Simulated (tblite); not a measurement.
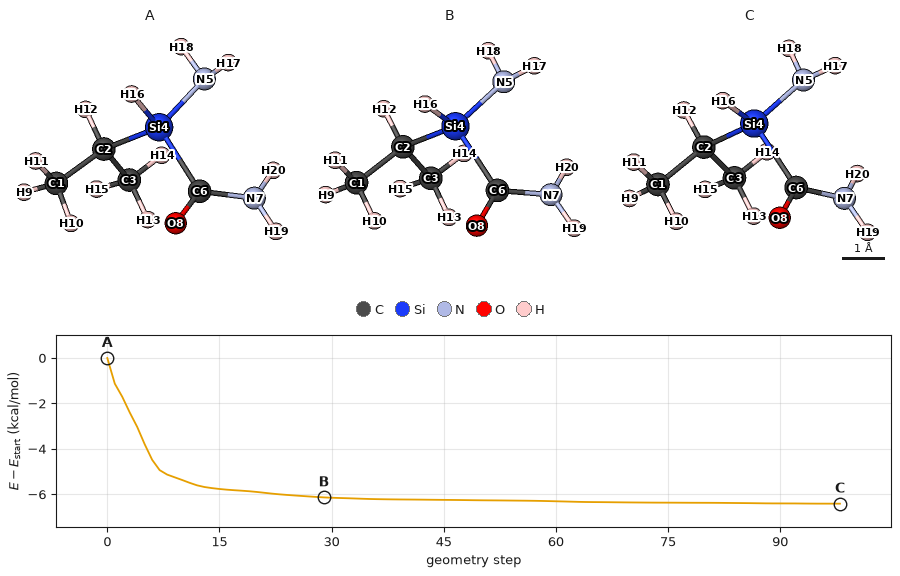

Frames of a relaxation of C₄H₁₂N₂OSi, marked on the history of the run. Style: ball-and-stick. Shown at a tilt.

The calculation used GFN2-xTB geometry optimisation, gas phase in tblite 0.8.0. 

**Describe the path.**

H20 moves most after the best rigid fit: 0.50 Å. By element the largest moves are H 0.50 Å, N 0.31 Å, O 0.27 Å, Si 0.19 Å, C 0.16 Å. Among the contacts that change: Si4–H16 1.502 → 1.468 Å, C6–N7 1.376 → 1.352 Å, C3–H15 1.111 → 1.090 Å, N7–H20 1.017 → 1.004 Å. Bond angles that change, for instance: N5–Si4–H16 102.6° → 117.2°, Si4–N5–H17 108.1° → 117.8°, N5–Si4–C6 110.8° → 105.0°. The energy falls by 6.41 kcal/mol in 98 geometry steps. From step 0 to 29: H16 moves most (0.32 Å), energy −6.13 kcal/mol. From step 29 to 98: H20 moves most (0.38 Å), energy −0.28 kcal/mol.

| step | E − E(0), kcal/mol |
| --- | --- |
| 0 | 0.00 |
| 1 | -1.13 |
| 2 | -1.71 |
| 3 | -2.40 |
| 4 | -3.03 |
| 5 | -3.79 |
| 6 | -4.48 |
| 7 | -4.93 |
| 8 | -5.13 |
| 9 | -5.25 |
| 10 | -5.37 |
| 15 | -5.76 |
| 19 | -5.86 |
| 24 | -6.02 |
| 29 | -6.13 |
| 33 | -6.18 |
| 38 | -6.22 |
| 42 | -6.23 |
| 47 | -6.25 |
| 52 | -6.26 |
| 56 | -6.28 |
| 61 | -6.31 |
| 66 | -6.34 |
| 70 | -6.35 |
| 75 | -6.36 |
| 79 | -6.37 |
| 84 | -6.38 |
| 89 | -6.40 |
| 93 | -6.40 |
| 98 | -6.41 |

Time and hardware: the GFN2-xTB geometry optimisation behind this (20 atoms in its input) took 0.48 s of wall time on one thread of AMD EPYC 9B45, with a peak memory of 0.18 GiB. The host was shared, so the time is rough.
